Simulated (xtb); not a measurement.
**Geometry relaxation of C₃H₇Ge (charge −1) (part 1 of 3)**

System: C₃H₇Ge, charge −1.
Method: GFN0-xTB (xtb 6.7.1).

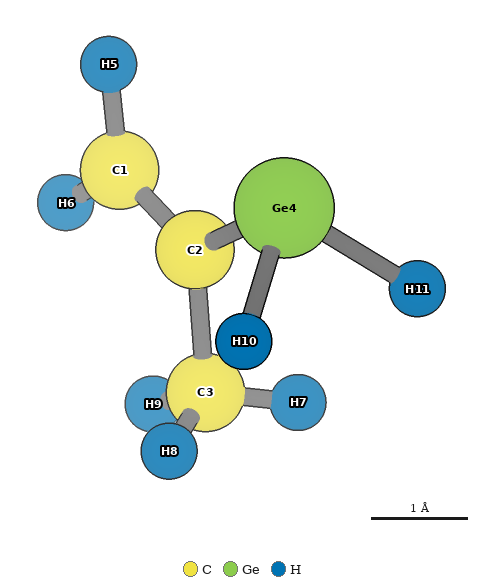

**Figure 1.** The input geometry (ball-and-stick view, seen at a tilt; atoms are numbered from 1 in the order of the input). Sticks mark near contacts. Bond lengths as drawn: C–C 1.35 to 1.59 Å, C–Ge 2.02 Å, C–H 0.98 to 1.16 Å and Ge–H 1.65 to 1.70 Å.

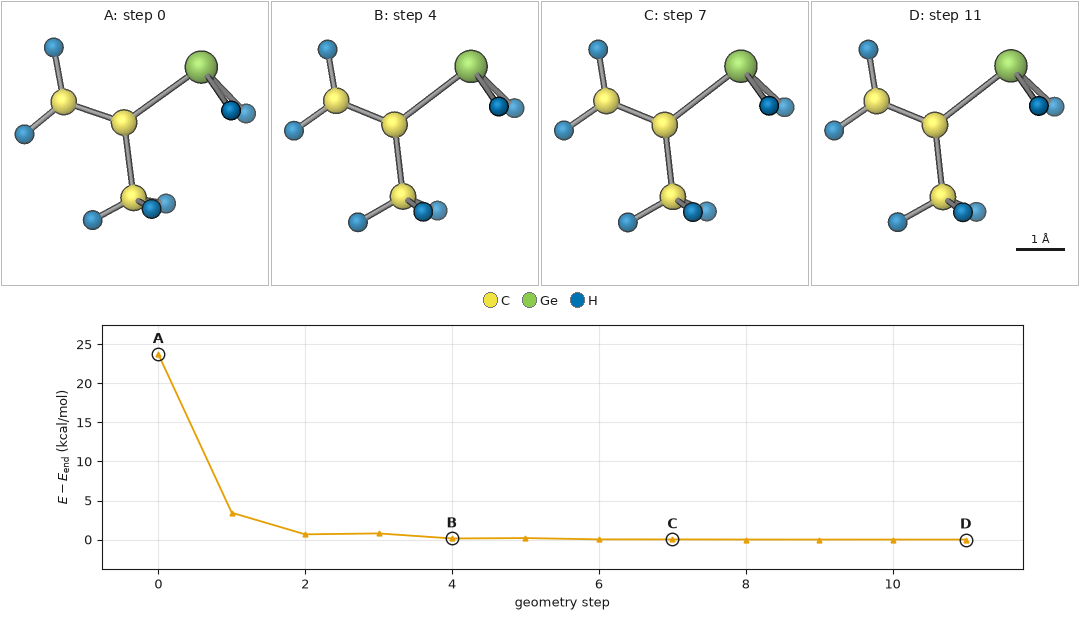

**Figure 2.** Frames of the relaxation (ball-and-stick view, seen at a tilt) above the curves, on which the letters mark them (steps are counted from 0).

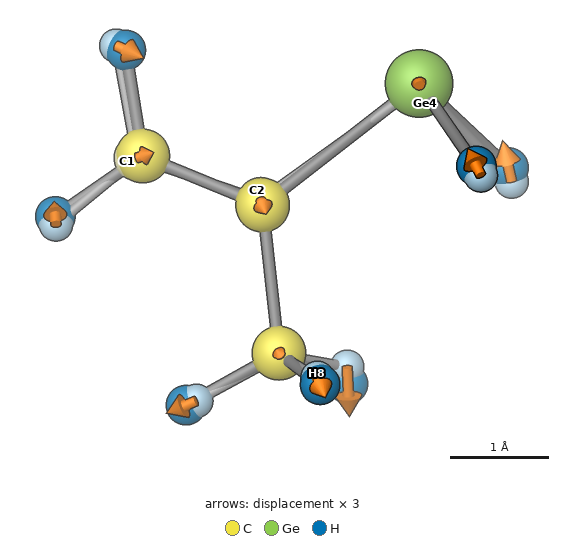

**Figure 3.** Start (faint) and end (solid) with the displacements as orange arrows, magnified 3 times (ball-and-stick view, seen at a tilt). The two geometries are laid on each other by the best rigid fit. The energy falls by 23.7 kcal/mol in 11 geometry steps. The largest move after the best rigid fit is that of H7, 0.19 Å. By element the largest moves are H 0.19 Å, C 0.07 Å, Ge 0.04 Å. Among the contacts that change: Ge4–H11 1.705 → 1.579 Å, C3–H7 0.976 → 1.099 Å, C3–H8 1.020 → 1.099 Å, C2–C3 1.595 → 1.520 Å. Among the angles that change: H7–C3–H9 119.1° → 108.3°, C2–C3–H7 101.0° → 110.2°, C1–C2–Ge4 126.0° → 120.3°. (Atoms are counted from 1 in the order of the input.)

These pictures come from the run below.

Input file (start.xyz)
```
11

C     -1.19905000     1.19440000    -0.00960000
C     -0.29019000     0.22114000    -0.20554000
C      0.34903000    -0.41612000     1.10906000
Ge     0.42117000    -0.39733000    -1.99537000
H     -1.70586000     1.69399000    -0.93196000
H     -1.43109000     1.55735000     0.96869000
H      0.18532000    -1.36594000     0.95488000
H      1.34945000    -0.21650000     1.08464000
H     -0.01433000     0.00650000     1.91760000
H      2.00882000    -0.41595000    -1.54601000
H      0.38564000    -2.02223000    -1.48014000
```

File .CHRG
```
-1
```

File .UHF
```
0
```

Command:
```bash
xtb start.xyz --gfn 0 --opt tight | tee run.log
```

The program's output
```
* xtb version 6.7.1
   ID    Z sym.   atoms
    1    6 C      1-3
    2   32 Ge     4
    3    1 H      5-11

           -------------------------------------------------
          |                Calculation Setup                |
           -------------------------------------------------

          program call               : xtb start.xyz --gfn 0 --opt tight
          coordinate file            : start.xyz
          omp threads                :                     1

           -------------------------------------------------
          |                 G F N 0 - x T B                 |
           -------------------------------------------------

      * Hamiltonian:
        H0-scaling (s, p, d)           2.000000    2.486800    2.270000
        zeta-weighting                 1.000000
      * Dispersion:
        s8                             2.850000
        a1                             0.800000
        a2                             4.600000
        s9                             0.000000
      * Repulsion:
        kExp                           1.500000
        rExp                           1.000000
      * Coulomb:
        alpha                          0.000000
        third order                    atomic
        anisotropic                    false
      * Polar bond correction:
        rad-shift                      0.053700
        strength                      -0.012900
        en-exp                         3.484700
        en-scale                       0.509700

          ...................................................
          :                      SETUP                      :
          :.................................................:
          :  # basis functions                  36          :
          :  # atomic orbitals                  35          :
          :  # shells                           23          :
          :  # electrons                        24          :
          :  electronic temp.          300.0000000     K    :
          :  accuracy                    1.0000000          :
          :  -> integral cutoff          0.2500000E+02      :
          :  -> integral neglect         0.1000000E-07      :
          ...................................................
  Checking positiv definite overlap ...  done.

         #    Occupation            Energy/Eh            Energy/eV
      -------------------------------------------------------------
         1        2.0000           -0.6406556             -17.4331
       ...           ...                  ...                  ...
         6        2.0000           -0.5402287             -14.7004
         7        2.0000           -0.5293938             -14.4055
         8        2.0000           -0.4852718             -13.2049
         9        2.0000           -0.4830671             -13.1449
        10        2.0000           -0.4609004             -12.5417
        11        2.0000           -0.4399227             -11.9709
        12        2.0000           -0.4058238             -11.0430 (HOMO)
        13                         -0.2729022              -7.4260 (LUMO)
        14                         -0.2059483              -5.6041
        15                         -0.1962717              -5.3408
        16                         -0.1465052              -3.9866
        17                         -0.1331101              -3.6221
       ...                                ...                  ...
        35                          0.9235289              25.1305
      -------------------------------------------------------------
                  HL-Gap            0.1329215 Eh            3.6170 eV
             Fermi-level            0.0000000 Eh            0.0000 eV

 EHT (total)                   0 d,  0 h,  0 min,  0.008 sec
 EHT setup                      ...        0 min,  0.000 sec (  1.419%)
 Coordination number            ...        0 min,  0.000 sec (  0.564%)
 EEQ model density              ...        0 min,  0.000 sec (  0.920%)
 D4 Dispersion                  ...        0 min,  0.000 sec (  2.334%)
 Integral evaluation            ...        0 min,  0.001 sec ( 19.156%)
 Cholesky factorization         ...        0 min,  0.000 sec (  1.172%)
 Zeroth order Hamiltonian       ...        0 min,  0.003 sec ( 44.899%)
 Gradient calculation           ...        0 min,  0.002 sec ( 27.027%)

         :::::::::::::::::::::::::::::::::::::::::::::::::::::
         ::                     SUMMARY                     ::
         :::::::::::::::::::::::::::::::::::::::::::::::::::::
         :: total energy             -13.649406872055 Eh    ::
         :: gradient norm              0.215769320277 Eh/a0 ::
         :: HOMO-LUMO gap              3.616978860134 eV    ::
         ::.................................................::
         :: H0 energy                -12.698099690252 Eh    ::
         :: repulsion energy           0.213387987357 Eh    ::
         :: electrostat energy        -1.161367422967 Eh    ::
         :: -> Gsolv                   0.000000000000 Eh    ::
         ::    -> Gsasa                0.000000000000 Eh    ::
         ::    -> Gshift               0.000000000000 Eh    ::
         :: dispersion energy         -0.003327746193 Eh    ::
         :: short-range corr.          0.000000000000 Eh    ::
         :: add. restraining           0.000000000000 Eh    ::
         :: total charge              -1.000000000000 e     ::
         :::::::::::::::::::::::::::::::::::::::::::::::::::::

      -----------------------------------------------------------
     |                   =====================                   |
     |                        A N C O P T                        |
     |                   =====================                   |
     |               Approximate Normal Coordinate               |
     |                Rational Function Optimizer                |
      -----------------------------------------------------------
      -----------------------------------------------------------
     |                   =====================                   |
     |                        A N C O P T                        |
     |                   =====================                   |
     |               Approximate Normal Coordinate               |
     |                Rational Function Optimizer                |
      -----------------------------------------------------------

          ...................................................
          :                      SETUP                      :
          :.................................................:
          :   optimization level             tight          :
          :   max. optcycles                   200          :
          :   ANC micro-cycles                  20          :
          :   degrees of freedom                27          :
          :.................................................:
          :   RF solver                   davidson          :
          :   write xtbopt.log                true          :
          :   linear?                        false          :
          :   energy convergence         0.1000000E-05 Eh   :
          :   grad. convergence          0.8000000E-03 Eh/α :
          :   maxmium RF displ.          1.0000000          :
          :   Hlow (freq-cutoff)         0.1000000E-01      :
          :   Hmax (freq-cutoff)         5.0000000          :
          :   S6 in model hess.         20.0000000          :
          ...................................................

generating ANC from exact Hessian ...
Using Lindh-Hessian (1995)
 Shifting diagonal of input Hessian by    9.6584489599443827E-003
 Lowest  eigenvalues of input Hessian
    0.000000    0.000000    0.000000    0.000000    0.000000    0.000000
    0.010000    0.011976    0.012267    0.012673    0.014502    0.016168
    0.019658    0.021003    0.028145    0.053196    0.080115    0.090936
 Highest eigenvalues
    0.592651    1.046878    1.197063    1.483541    1.659777    1.699809

........................................................................
.............................. CYCLE    1 ..............................
........................................................................
     Diagonalization            ...        0 min,  0.000 sec
 * total energy  :   -13.6494069 Eh     change        0.0000000E+00 Eh
   gradient norm :     0.2157692 Eh/α   predicted     0.0000000E+00 (   0.00%)
   displ. norm   :     0.3109616 α      lambda       -0.5468720E-01
   maximum displ.:     0.1316377 α      in ANC's #21, #22, #23, ...

........................................................................
.............................. CYCLE    2 ..............................
........................................................................
     Diagonalization            ...        0 min,  0.001 sec
 * total energy  :   -13.6817656 Eh     change       -0.3235872E-01 Eh
   gradient norm :     0.0607791 Eh/α   predicted    -0.2998766E-01 (  -7.33%)
   displ. norm   :     0.2687918 α      lambda       -0.7648746E-02
   maximum displ.:     0.1965047 α      in ANC's #7, #5, #15, ...

........................................................................
.............................. CYCLE    3 ..............................
........................................................................
     Diagonalization            ...        0 min,  0.000 sec
 * total energy  :   -13.6861812 Eh     change       -0.4415623E-02 Eh
   gradient norm :     0.0190008 Eh/α   predicted    -0.4100684E-02 (  -7.13%)
   displ. norm   :     0.2761571 α      lambda       -0.2071721E-02
   maximum displ.:     0.2406766 α      in ANC's #4, #8, #10, ...

........................................................................
.............................. CYCLE    4 ..............................
........................................................................
     Diagonalization            ...        0 min,  0.000 sec
 * total energy  :   -13.6859919 Eh     change        0.1892990E-03 Eh
   gradient norm :     0.0207776 Eh/α   predicted    -0.1114860E-02 (-688.94%)
   displ. norm   :     0.1782873 α      lambda       -0.2131852E-02
   maximum displ.:     0.1208835 α      in ANC's #7, #3, #4, ...

........................................................................
.............................. CYCLE    5 ..............................
........................................................................
     Diagonalization            ...        0 min,  0.000 sec
 * total energy  :   -13.6870223 Eh     change       -0.1030393E-02 Eh
   gradient norm :     0.0101270 Eh/α   predicted    -0.1099807E-02 (   6.74%)
   displ. norm   :     0.1359224 α      lambda       -0.5473976E-03
   maximum displ.:     0.0807709 α      in ANC's #3, #8, #5, ...

........................................................................
.............................. CYCLE    6 ..............................
........................................................................
     Diagonalization            ...        0 min,  0.000 sec
 * total energy  :   -13.6869437 Eh     change        0.7863674E-04 Eh
   gradient norm :     0.0084121 Eh/α   predicted    -0.2787524E-03 (-454.48%)
   displ. norm   :     0.0839777 α      lambda       -0.5123132E-03
   maximum displ.:     0.0561126 α      in ANC's #8, #3, #10, ...

........................................................................
.............................. CYCLE    7 ..............................
........................................................................
     Diagonalization            ...        0 min,  0.000 sec
 * total energy  :   -13.6872064 Eh     change       -0.2627062E-03 Eh
   gradient norm :     0.0031175 Eh/α   predicted    -0.2579614E-03 (  -1.81%)
   displ. norm   :     0.0583766 α      lambda       -0.6870907E-04
   maximum displ.:     0.0417437 α      in ANC's #3, #4, #8, ...

........................................................................
.............................. CYCLE    8 ..............................
........................................................................
     Diagonalization            ...        0 min,  0.000 sec
 * total energy  :   -13.6872142 Eh     change       -0.7859093E-05 Eh
   gradient norm :     0.0030137 Eh/α   predicted    -0.3447254E-04 ( 338.63%)
   displ. norm   :     0.0290178 α      lambda       -0.4485626E-04
   maximum displ.:     0.0169600 α      in ANC's #3, #7, #8, ...

........................................................................
.............................. CYCLE    9 ..............................
........................................................................
     Diagonalization            ...        0 min,  0.000 sec
 * total energy  :   -13.6872400 Eh     change       -0.2577627E-04 Eh
   gradient norm :     0.0012900 Eh/α   predicted    -0.2244652E-04 ( -12.92%)
   displ. norm   :     0.0198029 α      lambda       -0.5650781E-05
   maximum displ.:     0.0086724 α      in ANC's #5, #4, #6, ...
```

The xtb run behind this (11 atoms in its input) took 0.2 s of wall time on one thread of Intel Xeon at 2.5 GHz (Skylake/Cascade Lake). The host was shared with other jobs.
